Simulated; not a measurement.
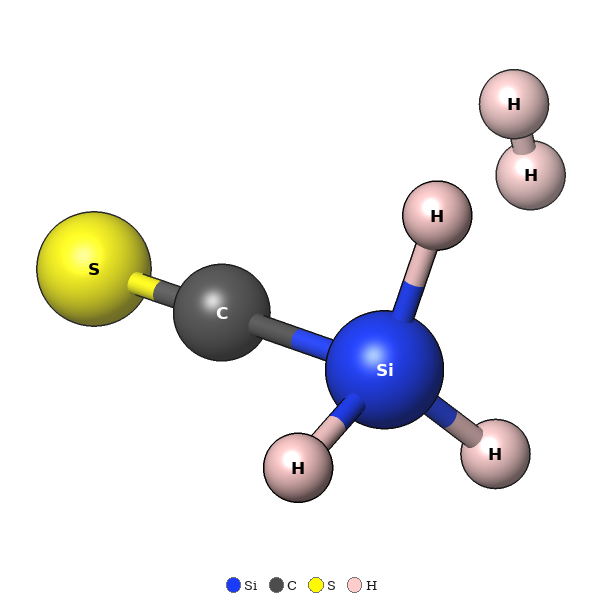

Charge +1, singlet. The geometry was computed by an optimisation with PBE0-D4/def2-TZVP. No frequency run is at hand to confirm it as a minimum. Properties computed with RKS PBE0-D4/def2-TZVPP.

### What is the LUMO energy (Kohn–Sham orbital)?

−8.92 eV.

### Give the HOMO energy (Kohn–Sham orbital) at this level.

−15.29 eV.

### What is the dispersion correction?

−10.1 kJ/mol.

The PBE0-D4/def2-TZVPP run behind this (8 atoms in its input) needed 1.9 s of wall time on 2 threads of Arm Neoverse V2. The host was shared with other jobs. The program was a development build.
